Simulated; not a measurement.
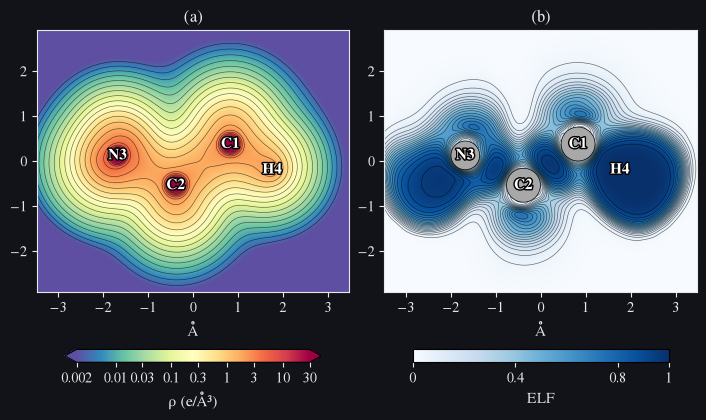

*C₂H₇N (SMILES CCN). (a) electron density; (b) ELF on the plane of atoms C2, C1 and H4. Grey discs cover the atomic cores in the ELF map.*

Geometry: PBE0-D4/def2-TZVP.

Computed with an electronic-structure code, isolated molecule in a Gaussian basis; Hartree-Fock.

```tsv
atom	x (Å)	y (Å)	z (Å)
C	-0.7860	0.4930	-0.5211
C	0.0791	-0.6527	-0.0180
N	1.1968	-0.2749	0.8314
H	-1.6034	0.1309	-1.1516
H	-0.1948	1.1986	-1.1124
H	-1.2270	1.0455	0.3139
H	0.4809	-1.2115	-0.8693
H	-0.5393	-1.3628	0.5404
H	0.8642	0.2210	1.6502
H	1.8127	0.3618	0.3395
```

Q: What do the fields say about this system?

A: The plane passes through C, N and H nuclei.
C–N (1.45 Å): ρ at the midpoint is about 2 e/Å³; the ELF peaks at about 0.95 between the atoms, as expected for localised, covalent bonding.
C–C (1.52 Å): ρ at the midpoint is about 1.7 e/Å³; the ELF peaks at about 1 between the atoms: localised, covalent bonding.
C–H (1.09 Å): ρ is about 1.9 e/Å³ halfway; the ELF climbs to about 1 towards the hydrogen, as it does in any bond to H; an ordinary covalent bond to hydrogen.
The ELF also peaks beside N3, away from the bonds: lone-pair regions.

Run time: the run behind this (10 atoms in its input) took 1.9 s on one thread of Intel Xeon 6975P-C (Granite Rapids). Launch command: `dft run molecule.yaml --threads 1 --pin off --max-ram 2610MiB --events-out events.jsonl --progress --plain --runs-dir runs`. The host was shared, and the program was a development build.
